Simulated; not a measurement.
# GaP: GW calculation

- system: GaP (F-43m, 2 atoms in the cell)
- method: DFT, LDA, plane waves, PAW, no spin polarisation

The structure was built on a prototype by a generator. The geometry comes from this level: r2SCAN. It belongs to a series of runs on one base structure; here: G0W0 settings. Figures and captions count atoms from 1; the log counts them from 0 in places.

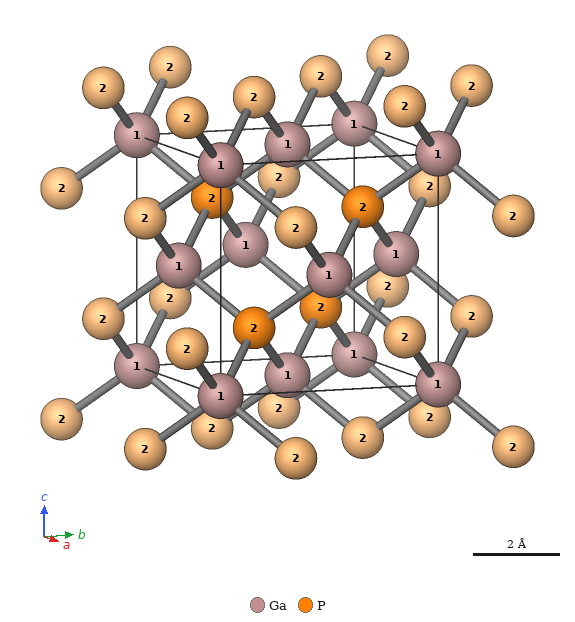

Fig. 1: The structure (ball-and-stick view of the cell 4 times as large as that of the calculation, set on its symmetry axes, seen slightly off an axis; neighbours outside the cell are drawn fainter; atoms are numbered from 1 in the order of the input). An atom can appear more than once, as a periodic image.

**Key numbers**

| quantity | value |
| --- | --- |
| outcome | converged |
| space group (tolerance 0.01 Å) | F-43m (216) |
| electrons treated | 18 |
| free energy | −4433.6022 eV |
| Fermi energy | 6.887 eV |
| gap on the k-point mesh | 1.46 eV |
| quasiparticle gap on the mesh | 1.90 eV |
| hardware | 4 threads of Arm Neoverse V1, 112 GiB of memory available, shared host |
| wall time | 1.9 s (CPU time 5.3 s) |
| peak memory | 0.29 GiB |

**Notes**

Settings chosen away from the usual ones: G0W0 settings. The GW levels are not extrapolated in basis or mesh.

**The input**
```yaml
crystal:
  lattice:
    - [0.0, 2.7253992957, 2.7253992957]
    - [2.7253992957, 0.0, 2.7253992957]
    - [2.7253992957, 2.7253992957, 0.0]
  atoms:
    - { symbol: Ga, position: [0.0, 0.0, 0.0] }
    - { symbol: P, position: [0.25, 0.25, 0.25] }
kpoints:
  mp_grid: { grid: [4, 4, 4] }
hamiltonian:
  xc: lda
scf:
  occupations: { method: fixed }
gw:
  n_empty_bands: 25
  ecut_chi: 100
  qp_bands: [v1, c1]
  qp_kpoints: band_edges
  screening: { model: contour_deformation }
```

Launch command:
```bash
dft run input.yaml --threads 4 --pin off --max-ram 3686MiB --backend cpu --events-out ev --progress --plain --runs-dir out
```

**The program's output**
```
Engine: dft, aarch64-unknown-linux-gnu
Pseudopotentials: kind: paw
Pseudopotential: Ga, paw, valence charge 13, recommended cutoff 420 eV (normal), Ga.paw
Pseudopotential: P, paw, valence charge 5, recommended cutoff 420 eV (normal), P.paw
Functional definition: SPW92
  exchange = slater_x
  correlation = pw_c
Crystal: 2 atoms, lattice volume = 40.487 Å³
Basis set: ecut = 420 eV, 749 PW (Γ)
Bands: 13, of which v1, the nominal top of the filled ones, is band 9 counted from 1 (8 counted from 0)
Symmetry: 24 space group operations
Space group: F-43m (ITA 216), of the structure as read, at distance tolerance 3.4e-5 Å
k-points: 8 of 64 (time reversal used)
Non-local potential: Ga, projectors of the file, l = 0: 2, l = 1: 2, l = 2: 3, l = 3: 1
Non-local potential: P, projectors of the file, l = 0: 2, l = 1: 2, l = 2: 2
PAW form: soft (Blöchl's): semilocal exchange-correlation on the pseudo side does not see the compensation charge
PAW frozen core: Ga, regenerated for the run's functional, and the local potential with it (the file was generated under x = pbe(κ = 0.804, μ = 0.2195149727645171), c = pbe(β = 0.06672455060314922))
PAW frozen core: P, regenerated for the run's functional, and the local potential with it (the file was generated under x = pbe(κ = 0.804, μ = 0.2195149727645171), c = pbe(β = 0.06672455060314922))
PAW one-centre angular grid: Ga, 590 points (default); XC on 64 Gauss nodes
PAW one-centre angular grid: P, 110 points (default); XC on 64 Gauss nodes
Initial density: superposition of atomic densities (neutral atoms: chi_scale 0, normalization atom), corrected by the library's trained network
Initial wavefunctions: pseudopotential atomic-orbital guess
Functional: x = slater, c = lda
SCF iter   1: F=—  HF=-4433.605548 eV  |F-HF|=—  |Δ(HF+E_count)|=         —  Δρ=4.42e-3  dr2=6.47e-3  ethr=1.77e-3  ⟨swp⟩=5.0  Hψ=551  notcnv=0  defer=12
preconditioner: auto → none  [insulator: Δε(μ)=1.435 eV  Ē_g=15.428 eV  n_scr=14 (ndim 8)  ℏωp=24.8 eV  f_vac=0.011  ε∞_Penn≈3.6]
SCF iter   2: F=—  HF=-4433.602528 eV  |F-HF|=—  |Δ(HF+E_count)|=   3.02e-3  Δρ=2.35e-3  dr2=8.98e-4  ethr=3.59e-5  ⟨swp⟩=3.2  Hψ=237  notcnv=0  defer=14
SCF iter   3: F=—  HF=-4433.602285 eV  |F-HF|=—  |Δ(HF+E_count)|=   2.43e-4  Δρ=6.60e-4  dr2=1.73e-4  ethr=4.99e-6  ⟨swp⟩=2.1  Hψ=197  notcnv=0  defer=13
SCF iter   4: F=—  HF=-4433.602188 eV  |F-HF|=—  |Δ(HF+E_count)|=   9.72e-5  Δρ=2.08e-4  dr2=8.47e-6  ethr=9.63e-7  ⟨swp⟩=2.0  Hψ=192  notcnv=0  defer=14
SCF iter   5: F=—  HF=-4433.602187 eV  |F-HF|=—  |Δ(HF+E_count)|=   7.17e-7  Δρ=1.87e-5  dr2=1.32e-7  ethr=4.70e-8  ⟨swp⟩=1.9  Hψ=113  notcnv=0  defer=10
SCF iter   6: F=-4433.602187 eV  HF=-4433.602187 eV  |F-HF|=1.83e-9  |Δ(HF+E_count)|=   1.51e-9  Δρ=3.69e-6  dr2=3.47e-9  ethr=5.56e-10  ⟨swp⟩=5.6  Hψ=489  notcnv=0
SCF 1 converged in 6 iterations: F = -4433.602187 eV  dr2 = 3.47e-9
  greatest PAW one-centre occupation: 0.994 electrons in one spin orbital (limit 2), on the Ga atom at site 0 (counted from 0), in its partial waves of l = 2
NSCF: frozen V_eff on 8 k-points
G₀W₀ screening: q 1/8
G₀W₀ screening: q 2/8 (q-point 5)
G₀W₀ screening: q 3/8 (q-point 6)
G₀W₀ screening: q 4/8 (q-point 2)
G₀W₀ screening: q 5/8 (q-point 4)
G₀W₀ screening: q 6/8 (q-point 8)
G₀W₀ screening: q 7/8 (q-point 3)
G₀W₀ screening: q 8/8 (q-point 7)
G₀W₀ self-energy: k 1/4
G₀W₀ self-energy: k 2/4
G₀W₀ self-energy: k 3/4
G₀W₀ self-energy: k 4/4
G₀W₀ screening: q 1/8
G₀W₀ screening: q 2/8 (q-point 5)
G₀W₀ screening: q 3/8 (q-point 6)
G₀W₀ screening: q 4/8 (q-point 2)
G₀W₀ screening: q 5/8 (q-point 4)
G₀W₀ screening: q 6/8 (q-point 8)
G₀W₀ screening: q 7/8 (q-point 3)
G₀W₀ screening: q 8/8 (q-point 7)
G₀W₀ self-energy: k 5/5
NSCF: frozen V_eff on 1 k-points
SCF converged after 6 iterations
Free energy (F): -4433.602187 eV
Harris-Foulkes:  -4433.602187 eV  (|F-HF|=1.83e-9)
Internal energy: -4433.602187 eV  (E = F + TS)
E sigma→0 (E₀):  -4433.602187 eV
Fermi energy:    6.887146 eV
--- Per-component energies (eV) ---
  E_band       = -64.086571
  E_kinetic    = 187.102829
  E_local      = -2206.772145  (includes V_loc(G=0)·N_el)
  E_nonlocal   = 462.270065
  E_hartree    = 1018.004920
  E_xc         = -130.098799
  E_vxc        = -119.654138  (∫ρ·V_xc dr)
  E_paw        = -2453.381734  (= ΣΔE_a)
  E_vpaw       = -423.041646  (= ΣTr[D̂ρ^β])
  E_aug_tail   = -0.000116  (compensation charges beyond the density's cutoff)
  E_ewald      = -1312.573038
  E_core_change = 1.845831  (= ΣΔE_core)
  E_smearing   = -0.000000  (= −TS)
  E_closure    = -0.000000  (closes the sum)
  Σ components = -4433.602187   (vs F -4433.602187, Δ=0.00e0)
--- Band table (eV; the first three rows and the last of 8) ---
  k-point 0: bands = ["-7.8471", "-7.8471", "-7.8471", "-7.7505", "-7.7505", "-5.6428", "6.8871", "6.8871", "6.8871", "8.4790", "10.6391", "10.6391", "10.6391"]
  k-point 1: bands = ["-7.8868", "-7.8326", "-7.8326", "-7.7493", "-7.7493", "-4.8651", "2.9341", "6.2103", "6.2103", "8.8486", "11.5027", "11.5027", "13.0486"]
  k-point 2: bands = ["-7.9219", "-7.8229", "-7.8229", "-7.7431", "-7.7431", "-3.5541", "0.1465", "5.7504", "5.7504", "8.3603", "11.4777", "11.4777", "14.8967"]
  k-point 7: bands = ["-7.9376", "-7.8099", "-7.7884", "-7.7655", "-7.7419", "-2.5333", "0.2140", "3.2479", "3.3919", "11.4516", "11.6334", "12.8105", "12.8567"]
--- G₀W₀: contour deformation, 6 samples at zero and on the imaginary axis and 2 off it, 64 q-points, 25 empty bands' worth ---
  eigenvalues of the whole cell's RPA ε∞ on this k-mesh (on a slab, of 1 + 4πα/V) = 21.1664, 21.1664, 21.1664; static W/v taken at q = 0 is 0.047245
  bands read: the sum over 34 bands ends inside a degenerate multiplet in 1 slot, whose members it reads at an even weight; the widest, k=3: bands 34 to 35 (counted from 1) at 1/2 each
  gw.qp_kpoints: band_edges: 5 of 8 stored k-points solved, in 2 passes; an edge of the gap read off the rows below is read off those points alone
    valence top: of the k-points left out ik 5 came nearest to being solved in a further pass, in band 9 (counted from 1, as in the quasiparticle table): it holds the edge there only if its correction is more favourable than any solved in that band by at least 1.224 eV; those differ by 0.123 eV
    conduction bottom: of the k-points left out ik 4 came nearest to being solved in a further pass, in band 10 (counted from 1, as in the quasiparticle table): it holds the edge there only if its correction is more favourable than any solved in that band by at least 0.828 eV; those differ by 0.600 eV
    ik  band        ε_KS         Σx   Σc(E_QP)       V_xc       Z   E_QP_lin       E_QP  E_QP is
     0     9      6.8871   -17.3625     1.8734   -15.5959  0.7646     6.9939     6.9941  root
     0    10      8.4790   -10.6186    -3.9624   -15.7328  0.7742     9.6557     9.6307  root
     1     9      6.2103   -16.8509     2.0133   -14.9268  0.7617     6.2995     6.2996  root
     1    10      8.8486    -9.0609    -3.8605   -13.9256  0.7773     9.8708     9.8528  root
     2     9      5.7504   -16.7507     2.1981   -14.6173  0.7578     5.8151     5.8152  root
     2    10      8.3603    -9.2251    -3.7161   -13.9095  0.7803     9.3437     9.3285  root
     3     9      5.1727   -16.2823     2.2853   -14.0309  0.7535     5.2065     5.2065  root
     3    10      8.8926    -7.4202    -3.7188   -11.9298  0.7834     9.6933     9.6833  root
     6     9      4.1643   -16.0966     2.6857   -13.3948  0.7414     4.1482     4.1483  root
     6    10      8.3451    -6.8058    -3.6216   -10.9792  0.7906     8.9011     8.8968  root
```

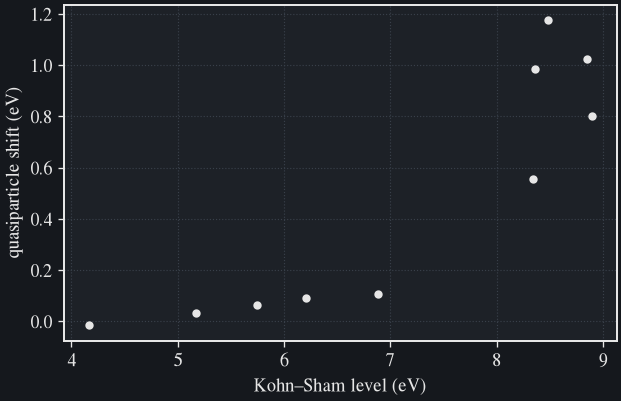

Fig. 2: Quasiparticle corrections (linearised) against the Kohn–Sham levels, for the bands and k-points computed. On this mesh the gap goes from 1.46 to 1.90 eV.

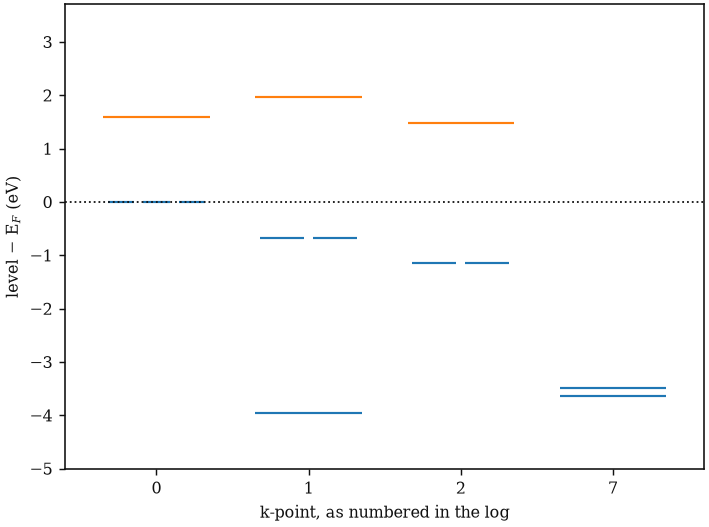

Fig. 3: Kohn–Sham levels near the Fermi level (dotted) at the few k-points that the log prints; levels within 0.02 eV of each other stand side by side. Among these points the highest filled and lowest empty levels are 1.47 eV apart; the gap on the full mesh, 1.46 eV, has an edge at a point that isn't printed.
